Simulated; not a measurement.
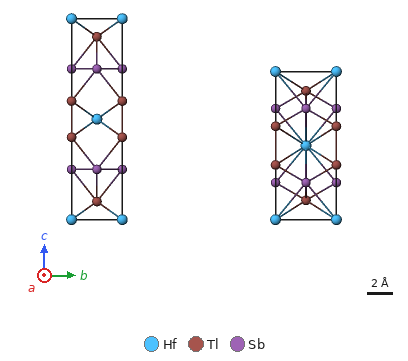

Two geometries of solid HfTl₂Sb₂ (built on the CaSi2Ni2-139 type type), drawn at one scale. One is the start of a relaxation, the other its converged end. A ball-and-stick model of the conventional cell (2 times the calculation's cell), seen along the a axis. Lengths and directions refer to the drawn axes.

Method: DFT, PBEsol, plane waves, PAW. (plane-wave cutoff 420 eV; k-point mesh 6 × 6 × 6; occupations fermi dirac; smearing width 0.03 eV; no spin polarisation; cell and atoms relaxed; force threshold 0.01 eV/Å; at most 120 steps)

Which of the two is the end point?

Answer. The left one is the relaxed one. The largest moves relative to the cell, 0.66 Å, are those of Tl atoms. Sb and Hf stay in place. The drawn cell changes as follows: a = b 4.937 → 4.115 Å (−16.6 %), c 12.011 → 16.300 Å (+35.7 %); the volume changes by −5.7 %. Near-neighbour distances that change, for instance: Hf–Sb 3.887 → 4.565 Å, Sb–Sb 3.491 → 2.910 Å, Hf–Tl 3.827 → 3.259 Å, Sb–Tl 2.854 → 3.322 Å. Bond angles that change, for instance: Tl–Sb–Tl 119.7° → 76.5°, Tl–Sb–Tl 104.6° → 128.0°. The space group stays I4/mmm (No. 139). Over 16 accepted moves (18 points after the start) the energy falls by 466 meV per atom. Largest force component: 2.3 eV/Å at the start, 0.00012 eV/Å at the end. Pressure: 2.47 GPa at the start and 0.00 GPa at the end. At 2 points the geometry stayed and the basis and grid were re-selected for the new cell (energy shift of 32.7 meV per atom at most each time).

Cost: the PBEsol relaxation behind this (5 atoms in its input) took 5.7 min of wall time on 2 threads of Intel Xeon at 2.5 GHz (Skylake/Cascade Lake), with a peak memory of 0.69 GiB. The command was `dft run input.yaml --threads 2 --pin off --max-ram 2211MiB --backend cpu --events-out ev --progress --plain --runs-dir out`. The host was shared, and the program was a development build.
